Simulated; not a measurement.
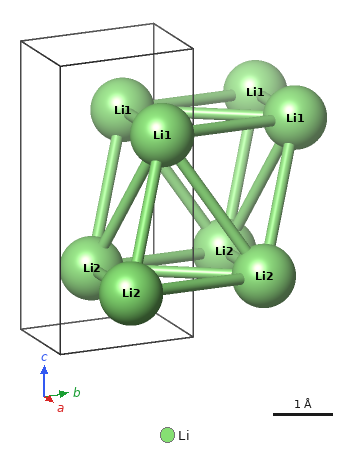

Starting structure of crystalline Li (built on the hcp type). Style: ball-and-stick. Shown: the cell of the calculation, repeated 2 × 2 × 1 with one cell outlined, slightly off an axis.

Theory: DFT PBE, spin-orbit coupling, plane waves, PAW.

Input file:
```yaml
crystal:
  lattice:
    - [3.097639864, 0.0, 0.0]
    - [-1.548819932, 2.682634814, 0.0]
    - [0.0, 0.0, 4.9973525215]
  atoms:
    - { symbol: Li, position: [0.3333333333, 0.6666666667, 0.75] }
    - { symbol: Li, position: [0.6666666667, 0.3333333333, 0.25] }
basis:
  ecutwfc: 600
  ecutrho_ratio: 5
kpoints:
  mp_grid: { grid: [16, 16, 8] }
hamiltonian:
  xc: pbe
scf:
  occupations: { method: gaussian, width: 0.05 }
output:
  forces: true
  stress: true
  eigenvalues: true
  populations: true
magnetization:
  noncollinear: true
  spin_orbit: true
relax:
  f_tol: 0.02
  max_steps: 40
  cell: { stress_tol: 0.2, fix: [volume] }
```

Predict the outcome.

Answer. The atoms keep their places relative to the cell (all moves are under 0.005 Å). The drawn cell changes at constant volume: a = b 3.098 → 3.089 Å (−0.3 %), c 4.997 → 5.024 Å (+0.5 %). Near-neighbour distances that change, for instance: Li1–Li1 3.098 → 3.089 Å, Li1–Li2 3.073 → 3.081 Å. The space group stays P6_3/mmc (No. 194). Over 1 accepted move (2 points after the start) the energy falls by 0.6 meV per cell of the calculation. All forces vanish by symmetry, so only the cell relaxes. The pressure goes from −0.35 to −0.35 GPa. The SCF was repeated once at an unchanged geometry on a basis and grid sized afresh for the cell, which shifted the energy by less than 0.05 meV per cell of the calculation at most.

The structure at the end:

```
CELL_PARAMETERS angstrom
3.08930 0.00000 0.00000
-1.54465 2.67542 0.00000
0.00000 0.00000 5.02436
ATOMIC_POSITIONS crystal
Li 0.33333 0.66667 0.75000
Li 0.66667 0.33333 0.25000
```

Cost: the PBE fixed-volume relaxation with spin-orbit coupling behind this (2 atoms in its input) took 16 s on 4 threads (processor not recorded). The program was a development build.
